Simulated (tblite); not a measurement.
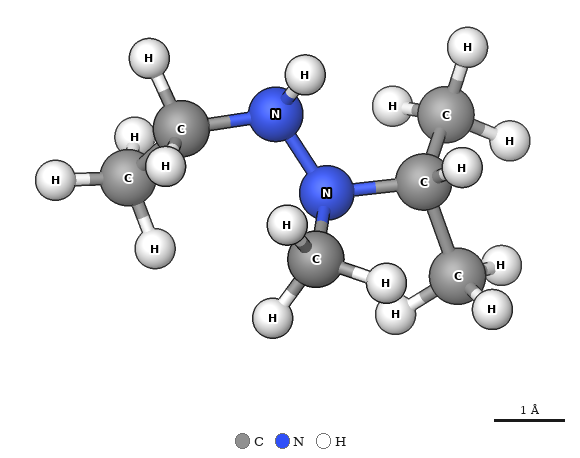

Starting structure of C₆H₁₆N₂. Style: ball-and-stick. Shown at a tilt.

These are results of tblite 0.8.0, GFN2-xTB geometry optimisation, gas phase, not measurements.

```xyz
24

C     2.7080   -0.3920    0.7107
C     2.1791    0.5609   -0.3725
N     0.8381    0.9621   -0.1588
N    -0.0917   -0.0507   -0.1504
C     0.0224   -0.8973   -1.3146
C    -1.4693    0.3144   -0.0096
C    -1.7472    1.1984    1.1808
C    -2.2167   -0.9927    0.2446
H     2.1458   -1.3474    0.6802
H     2.6064    0.0936    1.6952
H     3.7673   -0.5695    0.4678
H     2.4120    0.0913   -1.3248
H     2.8056    1.4895   -0.2928
H     0.5870    1.6792   -0.8610
H     0.4708   -1.8746   -1.0708
H    -1.0024   -1.0275   -1.7622
H     0.6049   -0.3784   -2.1305
H    -1.8879    0.7193   -0.9434
H    -1.8522    2.2589    0.8239
H    -1.0486    1.0995    2.0216
H    -2.7691    0.9279    1.5419
H    -1.4624   -1.7283    0.6188
H    -2.7023   -1.2837   -0.6791
H    -2.9095   -0.8332    1.0925
```

Where does the relaxation end?

Answer. After 183 geometry steps the energy has fallen by 1.073 eV. The atom that moves furthest after the best rigid fit is H19 (1.53 Å). By element the largest moves are H 1.53 Å, C 0.68 Å, N 0.40 Å. Near-neighbour distances that change, for instance: N3–N4 1.375 → 1.417 Å, C5–H16 1.126 → 1.087 Å, C7–H19 1.124 → 1.085 Å, C2–N3 1.416 → 1.451 Å. Among the angles between lasting bonds that change: N3–N4–C6 117.6° → 109.3°, H23–C8–H24 114.3° → 108.0°, C6–C7–H20 115.7° → 109.6°. Among other motions, groups turn about N4–C5 by about 60°, N3–N4 by about 35°, C6–C7 by about 35°.

Step by step:

```tsv
step	E − E(0), eV
0	0.0000
1	-0.2860
2	-0.3751
3	-0.4366
4	-0.5120
5	-0.5504
6	-0.5695
7	-0.5845
8	-0.5989
9	-0.6115
10	-0.6245
19	-0.7821
28	-0.8590
37	-0.9196
46	-0.9652
56	-0.9863
65	-1.0072
74	-1.0303
83	-1.0489
92	-1.0541
101	-1.0570
110	-1.0611
119	-1.0622
128	-1.0635
137	-1.0675
147	-1.0708
156	-1.0717
165	-1.0724
174	-1.0729
183	-1.0734
```

Final geometry:

```xyz
24

C     2.3653    0.0437    1.1070
C     2.1829    0.5369   -0.3219
N     0.7962    0.8983   -0.5496
N    -0.0816   -0.2122   -0.4842
C    -0.1773   -0.9082   -1.7539
C    -1.3801    0.2260    0.0323
C    -1.1739    0.9118    1.3804
C    -2.3214   -0.9643    0.2049
H     1.7303   -0.8215    1.2726
H     2.0819    0.8226    1.8085
H     3.4018   -0.2338    1.2815
H     2.5452   -0.2377   -1.0193
H     2.7762    1.4403   -0.4872
H     0.6932    1.4016   -1.4356
H     0.8280   -1.0922   -2.1323
H    -0.6607   -1.8716   -1.6141
H    -0.7365   -0.3305   -2.5095
H    -1.8424    0.9497   -0.6686
H    -0.4814    1.7403    1.2745
H    -0.7623    0.2010    2.0913
H    -2.1226    1.2850    1.7575
H    -1.8122   -1.7595    0.7434
H    -2.6690   -1.3492   -0.7497
H    -3.1917   -0.6568    0.7795
```

After the run, drawn alike:

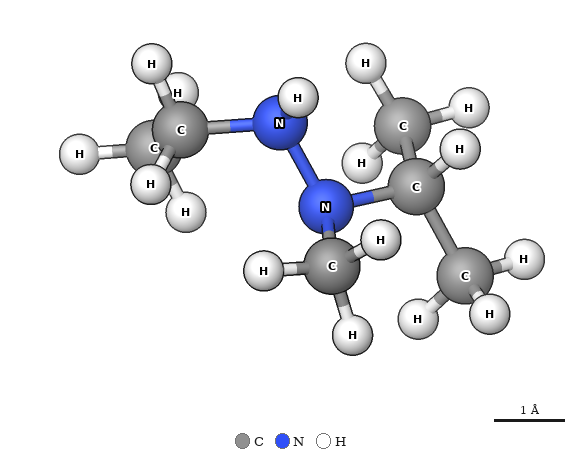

Run time: the GFN2-xTB geometry optimisation behind this (24 atoms in its input) took 1.4 s of wall time on one thread of Arm Neoverse V1, with a peak memory of 0.18 GiB. The host was shared with other jobs, which can slow a run.
